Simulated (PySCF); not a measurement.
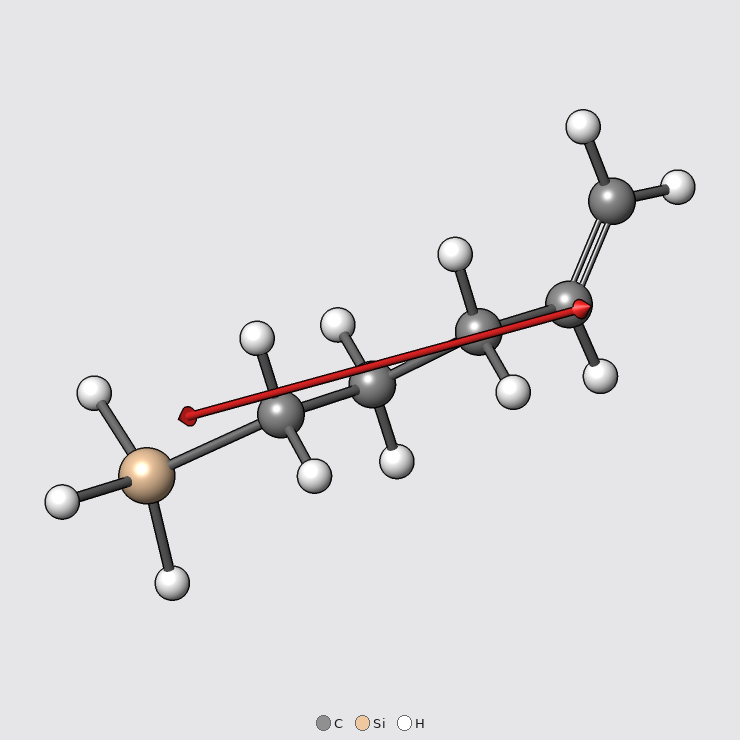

The double arrow shows the direction of the transition dipole to excited singlet state 3 (its length means nothing). The geometry was computed by an optimisation with PBE0-D3(BJ)/def2-SVP. No frequency run is at hand to confirm it as a minimum. Properties computed with TDDFT CAM-B3LYP/def2-SVPD, vertical, IEF-PCM chloroform (non-equilibrium linear response), core orbitals frozen in the response (PySCF 2.14.0).

**Where does the transition lie, and how strong is it?**

7.85 eV (158 nm), oscillator strength 0.046, of mixed character, with the largest part HOMO → LUMO (weight 0.38); transition dipole 1.24 D.

The TDDFT CAM-B3LYP/def2-SVPD run behind this (18 atoms in its input) needed 36 s on one thread of Intel Xeon Platinum 8488C, with a peak memory of 1.1 GiB. The host was shared with other jobs, which can slow a run.
